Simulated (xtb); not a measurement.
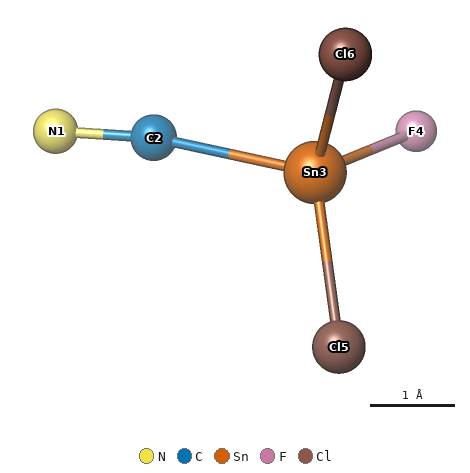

Figure 1. The input geometry (ball-and-stick view, seen at a tilt; atoms are numbered from 1 in the order of the input). Sticks mark near contacts.

## Run report: CCl2FNSn, geometry relaxation (part 1 of 2)

System: CCl2FNSn, SMILES N#[C][Sn]([F])([Cl])[Cl].
Method: GFN2-xTB (xtb 6.7.1).

**The input (start.xyz)**
```
6

N      1.68814000    -1.81760000     1.19956000
C      0.84137000    -1.11844000     0.67000000
Sn    -0.32050000     0.40858000    -0.30918000
F     -1.85535000    -0.62392000    -1.04210000
Cl     0.73887000     1.36858000    -1.94821000
Cl    -1.10095000     1.85069000     1.27531000
```

**File .CHRG**
```
0
```

**File .UHF**
```
0
```

Machine: 1 thread of Intel Xeon @ 2.50GHz (Skylake/Cascade Lake), 189 GiB of memory available, shared host.

Launch command:
```bash
xtb --opt crude --gfn2 -- start.xyz > xtb.out
```

**Output**
```
* xtb version 6.7.1
   ID    Z sym.   atoms
    1    7 N      1
    2    6 C      2
    3   50 Sn     3
    4    9 F      4
    5   17 Cl     5, 6

           -------------------------------------------------
          |                Calculation Setup                |
           -------------------------------------------------

          program call               : xtb --opt crude --gfn2 -- start.xyz
          coordinate file            : start.xyz
          omp threads                :                     1

           -------------------------------------------------
          |                 G F N 2 - x T B                 |
           -------------------------------------------------

      * Hamiltonian:
        H0-scaling (s, p, d)           1.850000    2.230000    2.230000
        zeta-weighting                 0.500000
      * Dispersion:
        s8                             2.700000
        a1                             0.520000
        a2                             5.000000
        s9                             5.000000
      * Repulsion:
        kExp                           1.500000    1.000000
        rExp                           1.000000
      * Coulomb:
        alpha                          2.000000
        third order                    shell-resolved
        anisotropic                    true
        a3                             3.000000
        a5                             4.000000
        cn-shift                       1.200000
        cn-exp                         4.000000
        max-rad                        5.000000

          ...................................................
          :                      SETUP                      :
          :.................................................:
          :  # basis functions                  42          :
          :  # atomic orbitals                  39          :
          :  # shells                           15          :
          :  # electrons                        34          :
          :  max. iterations                   250          :
          :  Hamiltonian                  GFN2-xTB          :
          :  restarted?                      false          :
          :  GBSA solvation                  false          :
          :  PC potential                    false          :
          :  electronic temp.          300.0000000     K    :
          :  accuracy                    1.0000000          :
          :  -> integral cutoff          0.2500000E+02      :
          :  -> integral neglect         0.1000000E-07      :
          :  -> SCF convergence          0.1000000E-05 Eh   :
          :  -> wf. convergence          0.1000000E-03 e    :
          :  Broyden damping             0.4000000          :
          :  net charge                          0          :
          :  unpaired electrons                  0          :
          ...................................................

 iter      E             dE          RMSdq      gap      omega  full diag
   1    -17.7774807 -0.177775E+02  0.184E+01    2.37       0.0  T
   2    -16.7069304  0.107055E+01  0.201E+01    4.07       1.0  T
   3    -20.9408907 -0.423396E+01  0.598E+00    3.54       1.0  T
   4    -21.0603408 -0.119450E+00  0.372E+00    3.41       1.0  T
   5    -21.0572081  0.313272E-02  0.289E+00    3.17       1.0  T
   6    -21.0757509 -0.185428E-01  0.136E+00    3.20       1.0  T
   7    -21.0868709 -0.111200E-01  0.256E-01    3.20       1.0  T
   8    -21.0869002 -0.293226E-04  0.167E-01    3.20       1.0  T
   9    -21.0869052 -0.499363E-05  0.866E-02    3.20       1.0  T
  10    -21.0869190 -0.137632E-04  0.723E-02    3.20       1.0  T
  11    -21.0869419 -0.229033E-04  0.262E-02    3.20       1.6  T
  12    -21.0869396  0.234993E-05  0.315E-02    3.20       1.3  T
  13    -21.0869431 -0.354487E-05  0.666E-03    3.20       6.1  T
  14    -21.0869431 -0.173889E-07  0.759E-03    3.20       5.4  T
  15    -21.0869432 -0.925539E-07  0.623E-03    3.20       6.6  T
  16    -21.0869433 -0.673093E-07  0.325E-03    3.20      12.5  T
  17    -21.0869433 -0.148745E-07  0.187E-03    3.20      21.8  T
  18    -21.0869433 -0.119842E-07  0.114E-04    3.20     356.6  T
  19    -21.0869433  0.239972E-09  0.291E-04    3.20     140.1  T

   *** convergence criteria satisfied after 19 iterations ***

         #    Occupation            Energy/Eh            Energy/eV
      -------------------------------------------------------------
         1        2.0000           -1.0996397             -29.9227
       ...           ...                  ...                  ...
        11        2.0000           -0.4994006             -13.5894
        12        2.0000           -0.4938501             -13.4383
        13        2.0000           -0.4907007             -13.3526
        14        2.0000           -0.4873634             -13.2618
        15        2.0000           -0.4783446             -13.0164
        16        2.0000           -0.4757279             -12.9452
        17        2.0000           -0.4680383             -12.7360 (HOMO)
        18                         -0.3503874              -9.5345 (LUMO)
        19                         -0.3075179              -8.3680
        20                         -0.3057477              -8.3198
        21                         -0.1323313              -3.6009
        22                         -0.1114839              -3.0336
       ...                                ...                  ...
        39                          0.6378321              17.3563
      -------------------------------------------------------------
                  HL-Gap            0.1176509 Eh            3.2014 eV
             Fermi-level           -0.4092129 Eh          -11.1352 eV

 SCC (total)                   0 d,  0 h,  0 min,  0.023 sec
 SCC setup                      ...        0 min,  0.000 sec (  0.628%)
 Dispersion                     ...        0 min,  0.000 sec (  0.204%)
 classical contributions        ...        0 min,  0.000 sec (  0.104%)
 integral evaluation            ...        0 min,  0.003 sec ( 12.402%)
 iterations                     ...        0 min,  0.014 sec ( 63.254%)
 molecular gradient             ...        0 min,  0.005 sec ( 22.279%)
 printout                       ...        0 min,  0.000 sec (  0.991%)

         :::::::::::::::::::::::::::::::::::::::::::::::::::::
         ::                     SUMMARY                     ::
         :::::::::::::::::::::::::::::::::::::::::::::::::::::
         :: total energy             -21.014041674412 Eh    ::
         :: gradient norm              0.217528830402 Eh/a0 ::
         :: HOMO-LUMO gap              3.201444407509 eV    ::
         ::.................................................::
         :: SCC energy               -21.086933678411 Eh    ::
         :: -> isotropic ES            0.002314155251 Eh    ::
         :: -> anisotropic ES          0.001072294485 Eh    ::
         :: -> anisotropic XC          0.014895104037 Eh    ::
         :: -> dispersion             -0.005874904419 Eh    ::
         :: repulsion energy           0.072892004000 Eh    ::
         :: add. restraining           0.000000000000 Eh    ::
         :: total charge               0.000000000000 e     ::
         :::::::::::::::::::::::::::::::::::::::::::::::::::::

      -----------------------------------------------------------
     |                   =====================                   |
     |                        A N C O P T                        |
     |                   =====================                   |
     |               Approximate Normal Coordinate               |
     |                Rational Function Optimizer                |
      -----------------------------------------------------------
      -----------------------------------------------------------
     |                   =====================                   |
     |                        A N C O P T                        |
     |                   =====================                   |
     |               Approximate Normal Coordinate               |
     |                Rational Function Optimizer                |
      -----------------------------------------------------------

          ...................................................
          :                      SETUP                      :
          :.................................................:
          :   optimization level             crude          :
          :   max. optcycles                   200          :
          :   ANC micro-cycles                  20          :
          :   degrees of freedom                12          :
          :.................................................:
          :   RF solver                   davidson          :
          :   write xtbopt.log                true          :
          :   linear?                        false          :
          :   energy convergence         0.5000000E-03 Eh   :
          :   grad. convergence          0.1000000E-01 Eh/α :
          :   maxmium RF displ.          1.0000000          :
          :   Hlow (freq-cutoff)         0.1000000E-01      :
          :   Hmax (freq-cutoff)         5.0000000          :
          :   S6 in model hess.         20.0000000          :
          ...................................................

generating ANC from exact Hessian ...
Using Lindh-Hessian (1995)
 Shifting diagonal of input Hessian by    1.0198308788630739E-002
 Lowest  eigenvalues of input Hessian
    0.000000    0.000000    0.000000    0.010000    0.000000    0.000000
    0.000000    0.011468    0.011660    0.012237    0.013378    0.014123
    0.058598    0.083780    0.165768    0.218647    0.416997    1.879525
 Highest eigenvalues
    0.058598    0.083780    0.165768    0.218647    0.416997    1.879525

........................................................................
.............................. CYCLE    1 ..............................
........................................................................

 iter      E             dE          RMSdq      gap      omega  full diag
   1    -21.0869433 -0.210869E+02  0.483E-05    3.20       0.0  T
   2    -21.0869433  0.367706E-11  0.322E-05    3.20    1266.8  T
   3    -21.0869433  0.103029E-12  0.350E-05    3.20    1165.0  T
     SCC iter.                  ...        0 min,  0.003 sec
     gradient                   ...        0 min,  0.005 sec
 * total energy  :   -21.0140417 Eh     change       -0.2750191E-09 Eh
   gradient norm :     0.2175286 Eh/α   predicted     0.0000000E+00 (-100.00%)
   displ. norm   :     0.2425902 α      lambda       -0.3334381E-01
   maximum displ.:     0.1857039 α      in ANC's #10, #12, #8, ...

........................................................................
.............................. CYCLE    2 ..............................
........................................................................

 iter      E             dE          RMSdq      gap      omega  full diag
   1    -21.1454954 -0.211455E+02  0.170E+00    2.92       0.0  T
   2    -21.1483644 -0.286895E-02  0.133E+00    2.98       1.0  T
   3    -21.1491729 -0.808519E-03  0.726E-01    3.04       1.0  T
   4    -21.1465337  0.263922E-02  0.818E-01    2.99       1.0  T
   5    -21.1495418 -0.300816E-02  0.149E-01    3.03       1.0  T
   6    -21.1495629 -0.210613E-04  0.927E-02    3.03       1.0  T
   7    -21.1495769 -0.139679E-04  0.787E-02    3.03       1.0  T
   8    -21.1495883 -0.114425E-04  0.355E-02    3.04       1.2  T
   9    -21.1495889 -0.631402E-06  0.278E-02    3.04       1.5  T
  10    -21.1495918 -0.285481E-05  0.816E-03    3.04       5.0  T
  11    -21.1495919 -0.121361E-06  0.427E-03    3.04       9.6  T
  12    -21.1495919 -0.351418E-07  0.215E-03    3.04      19.0  T
  13    -21.1495920 -0.700782E-08  0.338E-04    3.04     120.6  T
  14    -21.1495920 -0.808562E-10  0.241E-04    3.04     169.6  T
     SCC iter.                  ...        0 min,  0.010 sec
     gradient                   ...        0 min,  0.005 sec
 * total energy  :   -21.0300052 Eh     change       -0.1596352E-01 Eh
   gradient norm :     0.0193719 Eh/α   predicted    -0.1765305E-01 (  10.58%)
   displ. norm   :     0.2086283 α      lambda       -0.1315399E-02
   maximum displ.:     0.1487720 α      in ANC's #4, #2, #7, ...

........................................................................
.............................. CYCLE    3 ..............................
........................................................................

 iter      E             dE          RMSdq      gap      omega  full diag
   1    -21.1430000 -0.211430E+02  0.104E+00    2.97       0.0  T
   2    -21.1430931 -0.930731E-04  0.599E-01    2.98       1.0  T
   3    -21.1427767  0.316420E-03  0.300E-01    2.97       1.0  T
   4    -21.1428725 -0.957598E-04  0.208E-01    2.98       1.0  T
   5    -21.1431442 -0.271783E-03  0.379E-02    2.98       1.1  T
   6    -21.1431438  0.416731E-06  0.218E-02    2.98       1.9  T
   7    -21.1431447 -0.918874E-06  0.137E-02    2.98       3.0  T
   8    -21.1431452 -0.456221E-06  0.102E-02    2.98       4.0  T
   9    -21.1431454 -0.229206E-06  0.410E-03    2.98       9.9  T
  10    -21.1431455 -0.228893E-07  0.249E-03    2.98      16.4  T
  11    -21.1431455 -0.157719E-07  0.134E-03    2.98      30.6  T
  12    -21.1431455 -0.111185E-08  0.951E-04    2.98      42.9  T
  13    -21.1431455 -0.359124E-08  0.297E-04    2.98     137.2  T
     SCC iter.                  ...        0 min,  0.009 sec
     gradient                   ...        0 min,  0.005 sec
 * total energy  :   -21.0307803 Eh     change       -0.7751174E-03 Eh
   gradient norm :     0.0144879 Eh/α   predicted    -0.6863272E-03 ( -11.46%)
   displ. norm   :     0.1557075 α      lambda       -0.3971973E-03
   maximum displ.:     0.1043396 α      in ANC's #2, #4, #7, ...

........................................................................
.............................. CYCLE    4 ..............................
........................................................................

 iter      E             dE          RMSdq      gap      omega  full diag
   1    -21.1426086 -0.211426E+02  0.692E-01    2.96       0.0  T
   2    -21.1426313 -0.227311E-04  0.397E-01    2.96       1.0  T
   3    -21.1424513  0.180030E-03  0.227E-01    2.95       1.0  T
   4    -21.1425654 -0.114130E-03  0.114E-01    2.96       1.0  T
   5    -21.1426598 -0.943860E-04  0.248E-02    2.96       1.6  T
   6    -21.1426591  0.728092E-06  0.171E-02    2.96       2.4  T
   7    -21.1426599 -0.790311E-06  0.858E-03    2.96       4.8  T
   8    -21.1426602 -0.287059E-06  0.630E-03    2.96       6.5  T
   9    -21.1426602 -0.611296E-07  0.242E-03    2.96      16.8  T
  10    -21.1426602 -0.117986E-07  0.102E-03    2.96      39.9  T
  11    -21.1426602 -0.700656E-09  0.261E-04    2.95     156.2  T
  12    -21.1426602 -0.134737E-09  0.149E-04    2.95     273.6  T
     SCC iter.                  ...        0 min,  0.009 sec
     gradient                   ...        0 min,  0.005 sec
 * total energy  :   -21.0310191 Eh     change       -0.2388004E-03 Eh
   gradient norm :     0.0145758 Eh/α   predicted    -0.2034126E-03 ( -14.82%)
   displ. norm   :     0.1384028 α      lambda       -0.2351395E-03
   maximum displ.:     0.1050461 α      in ANC's #2, #1, #4, ...

........................................................................
.............................. CYCLE    5 ..............................
........................................................................
```

Time and hardware: the xtb run behind this (6 atoms in its input) took 0.18 s (wall time) on one thread of Intel Xeon at 2.5 GHz (Skylake/Cascade Lake). The machine was shared, so the time is rough.
